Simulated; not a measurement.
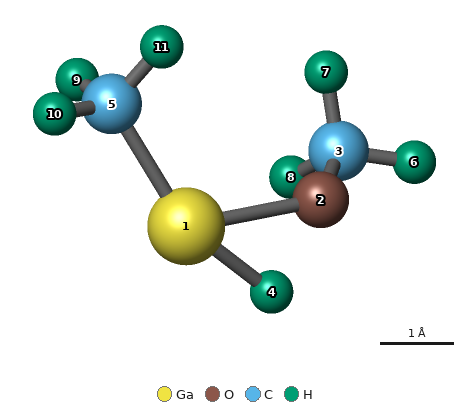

**Figure 1.** The starting structure (ball-and-stick view, seen at a tilt; atoms are numbered from 1 in the order of the input). Sticks mark near contacts. Bond lengths as drawn: C–Ga 2.01 Å, C–H 1.10 to 1.11 Å, C–O 1.43 Å, Ga–H 1.68 Å and Ga–O 2.07 Å.

**C$_{2}$H$_{7}$GaO: molecular dynamics (part 1 of 3)**

The run: molecular dynamics of C$_{2}$H$_{7}$GaO. Method and program: RKS PBE/def2-mTZVP.

It belongs to a series of runs on one base structure; here: dynamics from the highest image of the converged band. Figures and captions count atoms from 1; the log counts them from 0 in places.

## The program's output
```
Engine: dft, x86_64-unknown-linux-gnu
Functional definition: PBE
  parameter kappa = 0.804
  parameter beta = 0.06672455060314922
  exchange = pbe_x(kappa = kappa, mu = beta*pi^2/3)
  correlation = pbe_c(beta = beta)
1203 factors; their error is unknown
mean field evaluation 1: about -56579.7412 eV, gradient 9.8e1 eV
mean field evaluation 2: about -56413.9528 eV, gradient 2.4e2 eV
mean field evaluation 4: about -56598.8373 eV, gradient 1.5e1 eV
mean field evaluation 8: about -56599.5000 eV, gradient 5.9e-1 eV
mean field evaluation 16: about -56599.4369 eV, gradient 1.9e-3 eV
mean field -56599.43686038 eV, -2079.9909401427 hartree, gradient 2.5e-5 eV, S^2 0.000000; 0 other end points of the search recorded, 0 dependent functions left out
the calculation of the forces begins
reference -56599.43690620 eV, -2079.9909418266 hartree; 29, 29 occupied and 90, 90 virtual orbitals, 1203 factors
md step     0: t =     0.00 fs  T =   300.0 K  F+E_penalty+E_count = -56599.43686038 eV  E_kin = 0.349002 eV  conserved = -56599.08785838 eV  (31 SCF iters)
these checks for a lower state are left out or cut short: starts, cluster_reference, orbital_swaps, neighbouring_geometries, increment
1203 factors; their error is unknown
mean field -56599.42786527 eV, -2079.9906095785 hartree, gradient 8.0e-6 eV, S^2 0.000000; 0 other end points of the search recorded, 0 dependent functions left out
the calculation of the forces begins
reference -56599.42791105 eV, -2079.9906112610 hartree; 29, 29 occupied and 90, 90 virtual orbitals, 1203 factors
md step     1: t =     0.50 fs  T =   292.4 K  F+E_penalty+E_count = -56599.42786527 eV  E_kin = 0.340116 eV  conserved = -56599.08774975 eV  (34 SCF iters)
[... from here on the SCF iterations and repeated set-up lines of each step are left out, up to the last step ...]
md step     2: t =     1.00 fs  T =   271.3 K  F+E_penalty+E_count = -56599.40297896 eV  E_kin = 0.315598 eV  conserved = -56599.08738053 eV  (34 SCF iters)
md step     3: t =     1.50 fs  T =   241.7 K  F+E_penalty+E_count = -56599.36808259 eV  E_kin = 0.281230 eV  conserved = -56599.08685212 eV  (33 SCF iters)
md step     4: t =     2.00 fs  T =   210.7 K  F+E_penalty+E_count = -56599.33147088 eV  E_kin = 0.245132 eV  conserved = -56599.08633893 eV  (33 SCF iters)
md step     5: t =     2.50 fs  T =   184.9 K  F+E_penalty+E_count = -56599.30115289 eV  E_kin = 0.215132 eV  conserved = -56599.08602065 eV  (33 SCF iters)
md step     6: t =     3.00 fs  T =   168.6 K  F+E_penalty+E_count = -56599.28211184 eV  E_kin = 0.196117 eV  conserved = -56599.08599453 eV  (33 SCF iters)
md step     7: t =     3.50 fs  T =   162.1 K  F+E_penalty+E_count = -56599.27481689 eV  E_kin = 0.188589 eV  conserved = -56599.08622777 eV  (33 SCF iters)
md step     8: t =     4.00 fs  T =   162.6 K  F+E_penalty+E_count = -56599.27569985 eV  E_kin = 0.189117 eV  conserved = -56599.08658321 eV  (33 SCF iters)
md step     9: t =     4.50 fs  T =   165.3 K  F+E_penalty+E_count = -56599.27922240 eV  E_kin = 0.192324 eV  conserved = -56599.08689828 eV  (33 SCF iters)
md step    10: t =     5.00 fs  T =   166.2 K  F+E_penalty+E_count = -56599.28037573 eV  E_kin = 0.193317 eV  conserved = -56599.08705855 eV  (33 SCF iters)
md step    11: t =     5.50 fs  T =   162.9 K  F+E_penalty+E_count = -56599.27650038 eV  E_kin = 0.189474 eV  conserved = -56599.08702673 eV  (33 SCF iters)
md step    12: t =     6.00 fs  T =   155.7 K  F+E_penalty+E_count = -56599.26794455 eV  E_kin = 0.181114 eV  conserved = -56599.08683023 eV  (33 SCF iters)
md step    13: t =     6.50 fs  T =   147.1 K  F+E_penalty+E_count = -56599.25770035 eV  E_kin = 0.171167 eV  conserved = -56599.08653296 eV  (33 SCF iters)
md step    14: t =     7.00 fs  T =   141.2 K  F+E_penalty+E_count = -56599.25041987 eV  E_kin = 0.164207 eV  conserved = -56599.08621275 eV  (33 SCF iters)
md step    15: t =     7.50 fs  T =   142.0 K  F+E_penalty+E_count = -56599.25116655 eV  E_kin = 0.165218 eV  conserved = -56599.08594905 eV  (33 SCF iters)
md step    16: t =     8.00 fs  T =   153.3 K  F+E_penalty+E_count = -56599.26412945 eV  E_kin = 0.178317 eV  conserved = -56599.08581259 eV  (33 SCF iters)
md step    17: t =     8.50 fs  T =   176.8 K  F+E_penalty+E_count = -56599.29148787 eV  E_kin = 0.205637 eV  conserved = -56599.08585131 eV  (33 SCF iters)
md step    18: t =     9.00 fs  T =   212.0 K  F+E_penalty+E_count = -56599.33265764 eV  E_kin = 0.246583 eV  conserved = -56599.08607430 eV  (53 SCF iters)
md step    19: t =     9.50 fs  T =   255.9 K  F+E_penalty+E_count = -56599.38417156 eV  E_kin = 0.297731 eV  conserved = -56599.08644062 eV  (33 SCF iters)
md step    20: t =    10.00 fs  T =   303.9 K  F+E_penalty+E_count = -56599.44035157 eV  E_kin = 0.353489 eV  conserved = -56599.08686266 eV  (33 SCF iters)
md step    21: t =    10.50 fs  T =   350.3 K  F+E_penalty+E_count = -56599.49470998 eV  E_kin = 0.407485 eV  conserved = -56599.08722469 eV  (33 SCF iters)
md step    22: t =    11.00 fs  T =   390.6 K  F+E_penalty+E_count = -56599.54177606 eV  E_kin = 0.454363 eV  conserved = -56599.08741353 eV  (33 SCF iters)
md step    23: t =    11.50 fs  T =   422.5 K  F+E_penalty+E_count = -56599.57886030 eV  E_kin = 0.491506 eV  conserved = -56599.08735446 eV  (33 SCF iters)
md step    24: t =    12.00 fs  T =   447.1 K  F+E_penalty+E_count = -56599.60718341 eV  E_kin = 0.520137 eV  conserved = -56599.08704665 eV  (33 SCF iters)
md step    25: t =    12.50 fs  T =   468.7 K  F+E_penalty+E_count = -56599.63183475 eV  E_kin = 0.545253 eV  conserved = -56599.08658187 eV  (33 SCF iters)
md step    26: t =    13.00 fs  T =   493.6 K  F+E_penalty+E_count = -56599.66030091 eV  E_kin = 0.574174 eV  conserved = -56599.08612719 eV  (32 SCF iters)
md step    27: t =    13.50 fs  T =   527.8 K  F+E_penalty+E_count = -56599.69987555 eV  E_kin = 0.614015 eV  conserved = -56599.08586027 eV  (32 SCF iters)
md step    28: t =    14.00 fs  T =   575.1 K  F+E_penalty+E_count = -56599.75494322 eV  E_kin = 0.669059 eV  conserved = -56599.08588451 eV  (32 SCF iters)
md step    29: t =    14.50 fs  T =   635.4 K  F+E_penalty+E_count = -56599.82540212 eV  E_kin = 0.739224 eV  conserved = -56599.08617799 eV  (32 SCF iters)
md step    30: t =    15.00 fs  T =   705.2 K  F+E_penalty+E_count = -56599.90697725 eV  E_kin = 0.820364 eV  conserved = -56599.08661293 eV  (32 SCF iters)
md step    31: t =    15.50 fs  T =   778.9 K  F+E_penalty+E_count = -56599.99313897 eV  E_kin = 0.906109 eV  conserved = -56599.08702972 eV  (32 SCF iters)
md step    32: t =    16.00 fs  T =   851.2 K  F+E_penalty+E_count = -56600.07754986 eV  E_kin = 0.990241 eV  conserved = -56599.08730923 eV  (32 SCF iters)
md step    33: t =    16.50 fs  T =   918.5 K  F+E_penalty+E_count = -56600.15594827 eV  E_kin = 1.068544 eV  conserved = -56599.08740413 eV  (32 SCF iters)
md step    34: t =    17.00 fs  T =   979.6 K  F+E_penalty+E_count = -56600.22694726 eV  E_kin = 1.139616 eV  conserved = -56599.08733152 eV  (32 SCF iters)
md step    35: t =    17.50 fs  T =  1035.5 K  F+E_penalty+E_count = -56600.29182064 eV  E_kin = 1.204673 eV  conserved = -56599.08714804 eV  (32 SCF iters)
md step    36: t =    18.00 fs  T =  1088.9 K  F+E_penalty+E_count = -56600.35363543 eV  E_kin = 1.266709 eV  conserved = -56599.08692657 eV  (32 SCF iters)
md step    37: t =    18.50 fs  T =  1142.7 K  F+E_penalty+E_count = -56600.41608568 eV  E_kin = 1.329342 eV  conserved = -56599.08674362 eV  (32 SCF iters)
md step    38: t =    19.00 fs  T =  1199.6 K  F+E_penalty+E_count = -56600.48225945 eV  E_kin = 1.395592 eV  conserved = -56599.08666795 eV  (32 SCF iters)
md step    39: t =    19.50 fs  T =  1260.8 K  F+E_penalty+E_count = -56600.55353748 eV  E_kin = 1.466790 eV  conserved = -56599.08674735 eV  (32 SCF iters)
md step    40: t =    20.00 fs  T =  1325.4 K  F+E_penalty+E_count = -56600.62884675 eV  E_kin = 1.541853 eV  conserved = -56599.08699361 eV  (33 SCF iters)
md step    41: t =    20.50 fs  T =  1390.1 K  F+E_penalty+E_count = -56600.70449764 eV  E_kin = 1.617127 eV  conserved = -56599.08737104 eV  (33 SCF iters)
md step    42: t =    21.00 fs  T =  1450.1 K  F+E_penalty+E_count = -56600.77476955 eV  E_kin = 1.686971 eV  conserved = -56599.08779896 eV  (33 SCF iters)
md step    43: t =    21.50 fs  T =  1500.0 K  F+E_penalty+E_count = -56600.83319627 eV  E_kin = 1.745026 eV  conserved = -56599.08817046 eV  (33 SCF iters)
md step    44: t =    22.00 fs  T =  1535.1 K  F+E_penalty+E_count = -56600.87425064 eV  E_kin = 1.785871 eV  conserved = -56599.08838011 eV  (33 SCF iters)
md step    45: t =    22.50 fs  T =  1553.0 K  F+E_penalty+E_count = -56600.89497389 eV  E_kin = 1.806614 eV  conserved = -56599.08835953 eV  (33 SCF iters)
md step    46: t =    23.00 fs  T =  1554.1 K  F+E_penalty+E_count = -56600.89600657 eV  E_kin = 1.807899 eV  conserved = -56599.08810729 eV  (33 SCF iters)
md step    47: t =    23.50 fs  T =  1542.0 K  F+E_penalty+E_count = -56600.88157292 eV  E_kin = 1.793875 eV  conserved = -56599.08769828 eV  (33 SCF iters)
md step    48: t =    24.00 fs  T =  1522.3 K  F+E_penalty+E_count = -56600.85827393 eV  E_kin = 1.771006 eV  conserved = -56599.08726806 eV  (32 SCF iters)
md step    49: t =    24.50 fs  T =  1500.9 K  F+E_penalty+E_count = -56600.83297527 eV  E_kin = 1.746013 eV  conserved = -56599.08696270 eV  (32 SCF iters)
md step    50: t =    25.00 fs  T =  1481.7 K  F+E_penalty+E_count = -56600.81056095 eV  E_kin = 1.723685 eV  conserved = -56599.08687627 eV  (32 SCF iters)
md step    51: t =    25.50 fs  T =  1466.0 K  F+E_penalty+E_count = -56600.79248879 eV  E_kin = 1.705478 eV  conserved = -56599.08701106 eV  (52 SCF iters)
md step    52: t =    26.00 fs  T =  1452.3 K  F+E_penalty+E_count = -56600.77674514 eV  E_kin = 1.689462 eV  conserved = -56599.08728301 eV  (33 SCF iters)
md step    53: t =    26.50 fs  T =  1436.9 K  F+E_penalty+E_count = -56600.75912748 eV  E_kin = 1.671560 eV  conserved = -56599.08756736 eV  (33 SCF iters)
md step    54: t =    27.00 fs  T =  1416.1 K  F+E_penalty+E_count = -56600.73517147 eV  E_kin = 1.647417 eV  conserved = -56599.08775460 eV  (33 SCF iters)
md step    55: t =    27.50 fs  T =  1387.4 K  F+E_penalty+E_count = -56600.70186532 eV  E_kin = 1.614076 eV  conserved = -56599.08778962 eV  (33 SCF iters)
md step    56: t =    28.00 fs  T =  1350.3 K  F+E_penalty+E_count = -56600.65855795 eV  E_kin = 1.570882 eV  conserved = -56599.08767643 eV  (33 SCF iters)
md step    57: t =    28.50 fs  T =  1306.1 K  F+E_penalty+E_count = -56600.60695369 eV  E_kin = 1.519495 eV  conserved = -56599.08745819 eV  (33 SCF iters)
md step    58: t =    29.00 fs  T =  1257.8 K  F+E_penalty+E_count = -56600.55046273 eV  E_kin = 1.463269 eV  conserved = -56599.08719420 eV  (33 SCF iters)
md step    59: t =    29.50 fs  T =  1208.9 K  F+E_penalty+E_count = -56600.49326586 eV  E_kin = 1.406322 eV  conserved = -56599.08694368 eV  (33 SCF iters)
md step    60: t =    30.00 fs  T =  1162.7 K  F+E_penalty+E_count = -56600.43935474 eV  E_kin = 1.352597 eV  conserved = -56599.08675739 eV  (33 SCF iters)
md step    61: t =    30.50 fs  T =  1121.8 K  F+E_penalty+E_count = -56600.39167360 eV  E_kin = 1.304993 eV  conserved = -56599.08668098 eV  (33 SCF iters)
md step    62: t =    31.00 fs  T =  1087.1 K  F+E_penalty+E_count = -56600.35139040 eV  E_kin = 1.264645 eV  conserved = -56599.08674581 eV  (33 SCF iters)
md step    63: t =    31.50 fs  T =  1057.7 K  F+E_penalty+E_count = -56600.31741321 eV  E_kin = 1.230456 eV  conserved = -56599.08695674 eV  (33 SCF iters)
md step    64: t =    32.00 fs  T =  1030.7 K  F+E_penalty+E_count = -56600.28635648 eV  E_kin = 1.199080 eV  conserved = -56599.08727620 eV  (33 SCF iters)
md step    65: t =    32.50 fs  T =  1001.9 K  F+E_penalty+E_count = -56600.25317238 eV  E_kin = 1.165550 eV  conserved = -56599.08762217 eV  (33 SCF iters)
md step    66: t =    33.00 fs  T =   966.7 K  F+E_penalty+E_count = -56600.21245843 eV  E_kin = 1.124571 eV  conserved = -56599.08788718 eV  (33 SCF iters)
md step    67: t =    33.50 fs  T =   921.6 K  F+E_penalty+E_count = -56600.16013114 eV  E_kin = 1.072156 eV  conserved = -56599.08797546 eV  (33 SCF iters)
md step    68: t =    34.00 fs  T =   865.7 K  F+E_penalty+E_count = -56600.09489385 eV  E_kin = 1.007051 eV  conserved = -56599.08784290 eV  (33 SCF iters)
md step    69: t =    34.50 fs  T =   800.6 K  F+E_penalty+E_count = -56600.01889558 eV  E_kin = 0.931375 eV  conserved = -56599.08752042 eV  (33 SCF iters)
md step    70: t =    35.00 fs  T =   730.8 K  F+E_penalty+E_count = -56599.93722782 eV  E_kin = 0.850118 eV  conserved = -56599.08711007 eV  (33 SCF iters)
md step    71: t =    35.50 fs  T =   661.5 K  F+E_penalty+E_count = -56599.85633502 eV  E_kin = 0.769585 eV  conserved = -56599.08675050 eV  (32 SCF iters)
md step    72: t =    36.00 fs  T =   597.7 K  F+E_penalty+E_count = -56599.78187662 eV  E_kin = 0.695313 eV  conserved = -56599.08656314 eV  (32 SCF iters)
md step    73: t =    36.50 fs  T =   541.8 K  F+E_penalty+E_count = -56599.71687235 eV  E_kin = 0.630274 eV  conserved = -56599.08659849 eV  (32 SCF iters)
md step    74: t =    37.00 fs  T =   493.5 K  F+E_penalty+E_count = -56599.66092507 eV  E_kin = 0.574110 eV  conserved = -56599.08681485 eV  (33 SCF iters)
md step    75: t =    37.50 fs  T =   450.2 K  F+E_penalty+E_count = -56599.61085656 eV  E_kin = 0.523758 eV  conserved = -56599.08709818 eV  (33 SCF iters)
md step    76: t =    38.00 fs  T =   408.4 K  F+E_penalty+E_count = -56599.56245066 eV  E_kin = 0.475136 eV  conserved = -56599.08731470 eV  (33 SCF iters)
md step    77: t =    38.50 fs  T =   365.5 K  F+E_penalty+E_count = -56599.51252190 eV  E_kin = 0.425160 eV  conserved = -56599.08736226 eV  (33 SCF iters)
md step    78: t =    39.00 fs  T =   320.9 K  F+E_penalty+E_count = -56599.46052110 eV  E_kin = 0.373324 eV  conserved = -56599.08719707 eV  (33 SCF iters)
md step    79: t =    39.50 fs  T =   277.1 K  F+E_penalty+E_count = -56599.40924935 eV  E_kin = 0.322417 eV  conserved = -56599.08683271 eV  (33 SCF iters)
md step    80: t =    40.00 fs  T =   239.2 K  F+E_penalty+E_count = -56599.36465343 eV  E_kin = 0.278325 eV  conserved = -56599.08632840 eV  (33 SCF iters)
md step    81: t =    40.50 fs  T =   214.1 K  F+E_penalty+E_count = -56599.33485988 eV  E_kin = 0.249078 eV  conserved = -56599.08578148 eV  (33 SCF iters)
md step    82: t =    41.00 fs  T =   209.1 K  F+E_penalty+E_count = -56599.32859498 eV  E_kin = 0.243276 eV  conserved = -56599.08531948 eV  (33 SCF iters)
md step    83: t =    41.50 fs  T =   230.4 K  F+E_penalty+E_count = -56599.35314639 eV  E_kin = 0.268064 eV  conserved = -56599.08508243 eV  (52 SCF iters)
md step    84: t =    42.00 fs  T =   281.1 K  F+E_penalty+E_count = -56599.41218225 eV  E_kin = 0.326997 eV  conserved = -56599.08518510 eV  (33 SCF iters)
md step    85: t =    42.50 fs  T =   359.6 K  F+E_penalty+E_count = -56599.50402177 eV  E_kin = 0.418354 eV  conserved = -56599.08566740 eV  (33 SCF iters)
md step    86: t =    43.00 fs  T =   459.6 K  F+E_penalty+E_count = -56599.62109191 eV  E_kin = 0.534632 eV  conserved = -56599.08646033 eV  (33 SCF iters)
md step    87: t =    43.50 fs  T =   570.5 K  F+E_penalty+E_count = -56599.75105124 eV  E_kin = 0.663657 eV  conserved = -56599.08739388 eV  (33 SCF iters)
md step    88: t =    44.00 fs  T =   680.1 K  F+E_penalty+E_count = -56599.87943542 eV  E_kin = 0.791186 eV  conserved = -56599.08824947 eV  (33 SCF iters)
md step    89: t =    44.50 fs  T =   777.2 K  F+E_penalty+E_count = -56599.99302885 eV  E_kin = 0.904198 eV  conserved = -56599.08883085 eV  (33 SCF iters)
md step    90: t =    45.00 fs  T =   854.3 K  F+E_penalty+E_count = -56600.08288221 eV  E_kin = 0.993857 eV  conserved = -56599.08902525 eV  (33 SCF iters)
md step    91: t =    45.50 fs  T =   908.8 K  F+E_penalty+E_count = -56600.14603588 eV  E_kin = 1.057199 eV  conserved = -56599.08883705 eV  (33 SCF iters)
md step    92: t =    46.00 fs  T =   943.0 K  F+E_penalty+E_count = -56600.18543014 eV  E_kin = 1.097045 eV  conserved = -56599.08838469 eV  (33 SCF iters)
md step    93: t =    46.50 fs  T =   962.9 K  F+E_penalty+E_count = -56600.20804451 eV  E_kin = 1.120179 eV  conserved = -56599.08786531 eV  (33 SCF iters)
md step    94: t =    47.00 fs  T =   975.1 K  F+E_penalty+E_count = -56600.22188279 eV  E_kin = 1.134409 eV  conserved = -56599.08747379 eV  (33 SCF iters)
md step    95: t =    47.50 fs  T =   984.8 K  F+E_penalty+E_count = -56600.23299633 eV  E_kin = 1.145676 eV  conserved = -56599.08732010 eV  (33 SCF iters)
md step    96: t =    48.00 fs  T =   994.0 K  F+E_penalty+E_count = -56600.24379522 eV  E_kin = 1.156407 eV  conserved = -56599.08738839 eV  (33 SCF iters)
```

The PBE/def2-mTZVP dynamics run behind this (11 atoms in its input) took 5.6 min (wall time) on 2 threads of AMD EPYC 7B13 (Zen 3), with a peak memory of 0.17 GiB. The command was `dft run input.yaml --threads 2 --pin off --max-ram 3072MiB --backend cpu --events-out ev --progress --plain --runs-dir out`. The host was shared, and the program was a development build.
